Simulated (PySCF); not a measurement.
**NMR shielding calculation of C$_{5}$H$_{4}$F$_{2}$Se**

- system: C$_{5}$H$_{4}$F$_{2}$Se, SMILES FCc1ccc(F)[se]1
- method: GIAO WP04/pcSseg-1 NMR shielding, non-relativistic, gas phase (PySCF 2.14.0)

The geometry comes from this level: GFN2-xTB. It belongs to a series of runs on one base structure; here: WP04/pcSseg-1; aux def2-qzvpp-jkfit. Figures and captions count atoms from 1; the log counts them from 0 in places.

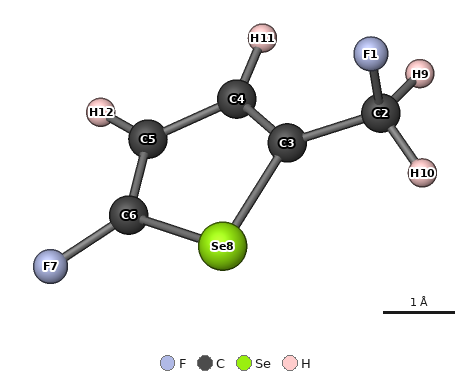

Fig. 1: The structure as given in the input (ball-and-stick view, seen at a tilt; atoms are numbered from 1 in the order of the input).

Input
```
{"job": {"kind": "nmr", "xc": "WP04", "basis": "pcSseg-1", "pop": false, "scf": {"aux": "def2-qzvpp-jkfit"}}, "charge": 0, "multiplicity": 1}
F     -2.477603     0.448923     1.222517
C     -2.013885     0.215277    -0.056823
C     -0.523096     0.204691    -0.084701
C      0.274836    -0.884847     0.074065
C      1.668196    -0.632584     0.054001
C      1.963563     0.677932    -0.114728
F      3.190462     1.197118    -0.175010
Se     0.475323     1.788121    -0.266700
H     -2.420472    -0.755478    -0.359446
H     -2.428531     1.013963    -0.681645
H     -0.124463    -1.876733     0.202460
H      2.416869    -1.397069     0.159982
```

The first line tells a small driver script what to run in PySCF; the rest is the geometry in Å.

Run on 1 CPU thread, shared host.

Command:
```bash
OMP_NUM_THREADS=1 python <driver script> task.json out
```

Output
```
final grid: 113816 points
cycle   1  E = -2813.9114301003  dE =  3.191e-01  |g| = 1.100e+00  |ddm| = 3.664e+00
cycle   2  E = -2813.5980673180  dE =  3.134e-01  |g| = 1.677e+00  |ddm| = 2.021e+00
cycle   3  E = -2814.0785662084  dE = -4.805e-01  |g| = 2.243e-01  |ddm| = 1.504e+00
cycle   4  E = -2814.0862033216  dE = -7.637e-03  |g| = 1.502e-01  |ddm| = 3.525e-01
cycle   5  E = -2814.0914275353  dE = -5.224e-03  |g| = 4.561e-02  |ddm| = 1.611e-01
cycle   6  E = -2814.0918801558  dE = -4.526e-04  |g| = 1.263e-02  |ddm| = 4.867e-02
cycle   7  E = -2814.0919116451  dE = -3.149e-05  |g| = 6.039e-03  |ddm| = 1.444e-02
cycle   8  E = -2814.0919206759  dE = -9.031e-06  |g| = 8.956e-04  |ddm| = 5.589e-03
cycle   9  E = -2814.0919208406  dE = -1.647e-07  |g| = 6.083e-04  |ddm| = 1.642e-03
cycle  10  E = -2814.0919209302  dE = -8.961e-08  |g| = 6.639e-05  |ddm| = 5.738e-04
cycle  11  E = -2814.0919209309  dE = -7.021e-10  |g| = 3.104e-05  |ddm| = 8.258e-05
converged SCF energy = -2814.0919209309

GIAO shielding tensors (ppm)
atom      isotropic    diamagn.    paramagn.     s11        s22        s33       span
  0 F      368.396     474.710    -106.314    320.866    349.373    434.949    114.083
  1 C       89.704     238.050    -148.346     57.449     75.629    136.036     78.587
  2 C       22.920     262.863    -239.943    -56.173     22.261    102.671    158.844
  3 C       40.198     253.323    -213.124    -42.110     29.928    132.777    174.887
  4 C       59.583     255.914    -196.331     -8.932     55.312    132.369    141.301
  5 C      -21.161     258.143    -279.304    -97.431      3.158     30.791    128.222
  6 F      278.418     474.052    -195.634    186.087    276.655    372.513    186.426
  7 Se    1068.441    3003.284   -1934.843    664.505   1206.103   1334.715    670.210
  8 H       26.475      28.080      -1.606     22.288     27.049     30.088      7.800
  9 H       26.735      27.345      -0.611     22.452     27.843     29.910      7.458
 10 H       25.152      32.967      -7.815     22.432     24.471     28.552      6.120
 11 H       25.622      29.933      -4.311     22.568     24.979     29.319      6.751
```

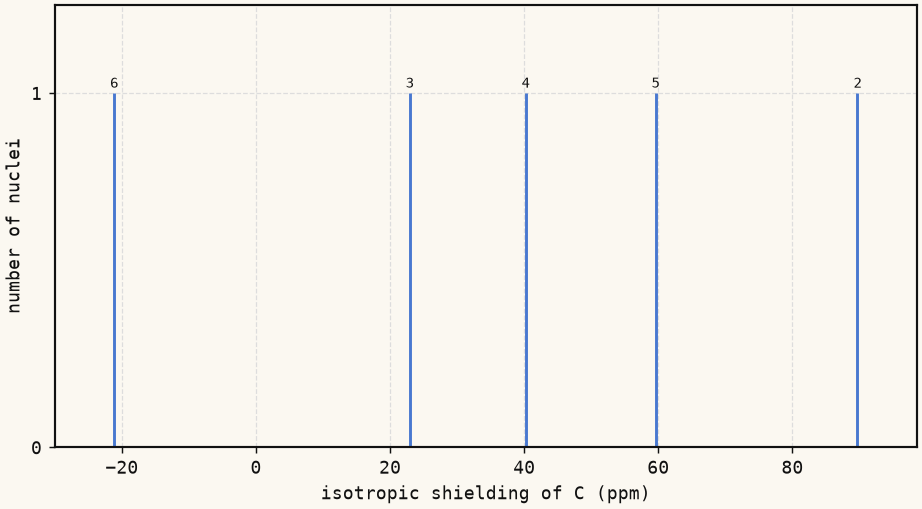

Fig. 2: Isotropic shieldings of the carbon nuclei in this fixed geometry, labelled by atom number; shielding grows to the right, so chemical shift grows to the left. The least shielded is C6 (−21.2 ppm), the most shielded C2 (89.7 ppm).

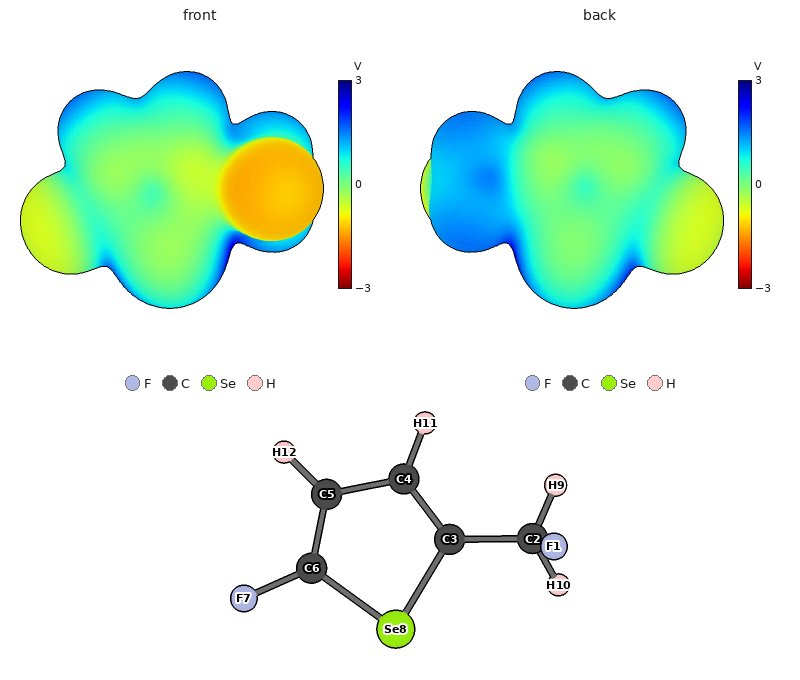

Fig. 3: The molecular electrostatic potential painted on the density surface at 0.004 e/bohr³, seen face on and from behind; red is negative and blue positive. The bare structure is drawn below in the same view.

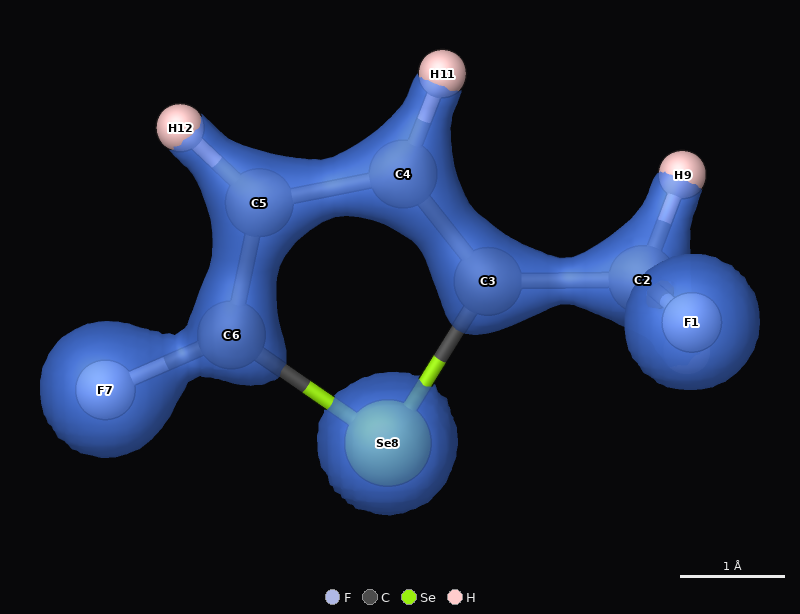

Fig. 4: Isosurface of the electron density at 1.5 e/Å³ (blue), seen at a tilt. At this value the surface falls into two separate pieces. It is pinched off along the C–Se (1.86 Å) contacts. On the grid the lowest density along these lines, outside the cores, is 1.8 e/Å³ (C–F, 1.33 Å), 2.2 e/Å³ (C–C, 1.35 Å), 1.2 e/Å³ (C–Se, 1.86 Å) and 2 e/Å³ (C–H, 1.08 Å).

Key numbers

```csv
quantity,value
outcome,converged
total energy,−2814.091921 hartree
HOMO,−8.15 eV
LUMO,−3.18 eV
dipole moment,1.94 D
"isotropic shielding, F",278.4 to 368.4 ppm
"isotropic shielding, C",−21.2 to 89.7 ppm
"isotropic shielding, Se",1068.4 ppm
"isotropic shielding, H",25.2 to 26.7 ppm
wall time,25 s
peak memory,0.75 GiB
```

Remarks

Settings chosen away from the usual ones: WP04/pcSseg-1; aux def2-qzvpp-jkfit. Spin–orbit coupling is left out, which matters for the heavy atoms.

Hardware used: one thread of Arm Neoverse V2. The machine was shared with other jobs.
